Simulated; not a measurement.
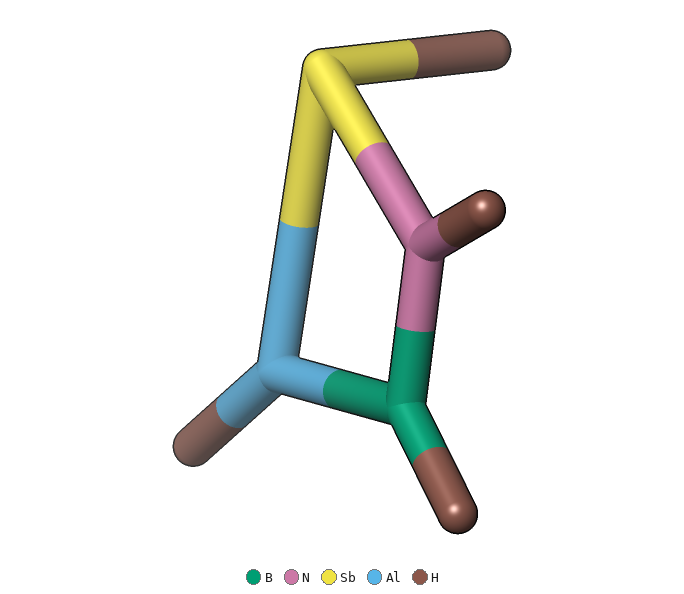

The structure as it stands in the input.

Input file:

```yaml
crystal:
  periodic: [false, false, false]
  atoms:
    - {symbol: B, position_ang: [-0.910338, 0.759944, -0.235068]}
    - {symbol: N, position_ang: [0.398770, 1.060951, 0.140962]}
    - {symbol: Sb, position_ang: [1.867584, -0.439314, 0.001215]}
    - {symbol: Al, position_ang: [-0.591375, -1.298712, -0.684796]}
    - {symbol: H, position_ang: [-1.780747, 1.585984, -0.212207]}
    - {symbol: H, position_ang: [0.667002, 1.989808, 0.447332]}
    - {symbol: H, position_ang: [1.626447, -1.005950, 1.609351]}
    - {symbol: H, position_ang: [-1.185042, -2.709910, -1.122588]}
basis:
  gaussian: {orbitals: def2-SVP}
hamiltonian: {xc: {name: PBE}}
md: {timestep: 0.5 fs, n_steps: 50, ensemble: nve, temperature: 500, initial_velocities: maxwell_boltzmann, seed: 728}
```

Command:

```sh
dft run in.yaml --threads 2 --pin off --events-out ev --progress --plain --max-ram 4352MiB
```

Result (its end):

```
mean field -15354.94917240 eV, -564.2839741273 hartree, gradient 1.1e-5 eV, S^2 0.000000; 1 other end points of the search recorded, 0 dependent functions left out
the calculation of the forces begins
reference -15354.94921321 eV, -564.2839756272 hartree; 26, 26 occupied and 66, 66 virtual orbitals, 1067 factors
md step    50: t =    25.00 fs  T =   270.8 K  F+E_penalty+E_count = -15354.94917240 eV  E_kin = 0.210019 eV  conserved = -15354.73915362 eV  (31 SCF iters)
Total energy: -15354.94921321 eV, -564.2839756272 hartree
Atom 0 at    -1.076902     0.816210    -0.274203 Å, force     0.443498    -0.352132     0.177922 eV/Å
Atom 1 at     0.231140     1.114183     0.148641 Å, force     1.275956     0.595250     0.102529 eV/Å
Atom 2 at     1.927636    -0.455542     0.007751 Å, force    -1.355589     0.665341    -0.220039 eV/Å
Atom 3 at    -0.708885    -1.280684    -0.699021 Å, force     0.648787     0.639408     0.298929 eV/Å
Atom 4 at    -2.002236     1.616735    -0.284169 Å, force     0.119225    -0.008769    -0.039967 eV/Å
Atom 5 at     0.598853     2.084688     0.408784 Å, force    -0.771894    -1.193834    -0.273617 eV/Å
Atom 6 at     1.788385    -0.953950     1.667386 Å, force    -0.104872    -0.019397     0.076421 eV/Å
Atom 7 at    -1.050227    -2.753012    -1.165915 Å, force    -0.255112    -0.325868    -0.122178 eV/Å
Dipole moment:     0.107451    -0.011192    -0.021730 e Å
```

The calculation finished and met its thresholds.

The calculation behind this (8 atoms in its input) took 72 s (wall time) on 2 threads of Arm Neoverse V2. The host was shared with other jobs. The program was a development build.
